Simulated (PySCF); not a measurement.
# GeCl (doublet): what the fields show

```xyz
2

Ge    0.0000    0.0000   -0.7081
Cl    0.0000    0.0000    1.4969
```

All numbers below come from PBE0/aug-pcseg-1, non-relativistic, at a bond length of 2.205 Å (PySCF 2.14.0).

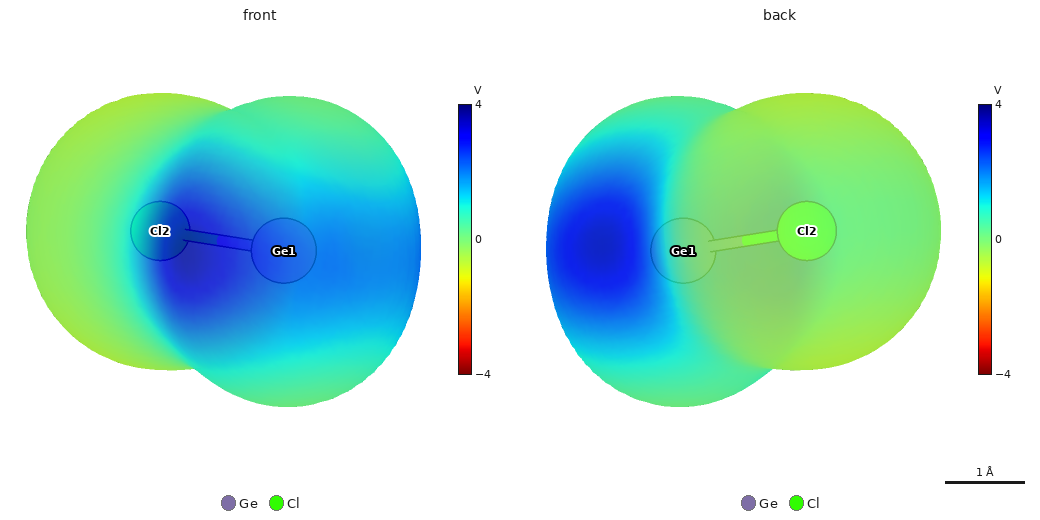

Figure 1. The electrostatic potential painted on the density surface at 0.004 e/bohr³, seen from the front and from behind; the colour scale runs from red (negative) to blue (positive).

Which sites attract a positive test charge, and which a negative one?

A positive charge is drawn to the negative regions and a negative charge to the positive ones. The most negative region (about −0.6 V) lies over Cl2, the most positive (about +3.4 V) over Ge1.

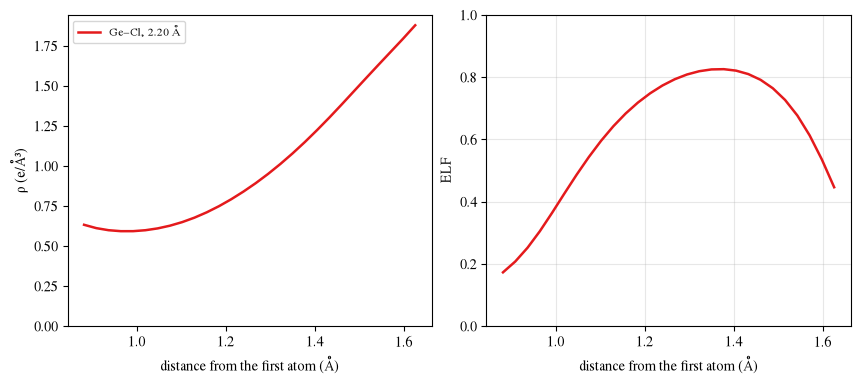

Figure 2. Electron density and electron localisation function along straight lines between neighbouring atoms. The curves leave out the atomic cores.

What can be read from the curves?

Ge–Cl (2.20 Å): ρ at the midpoint is about 0.65 e/Å³; the ELF peaks at about 0.85 in the valence shell of Cl, 0.8 Å from its nucleus, and is about 0.60 at the midpoint.
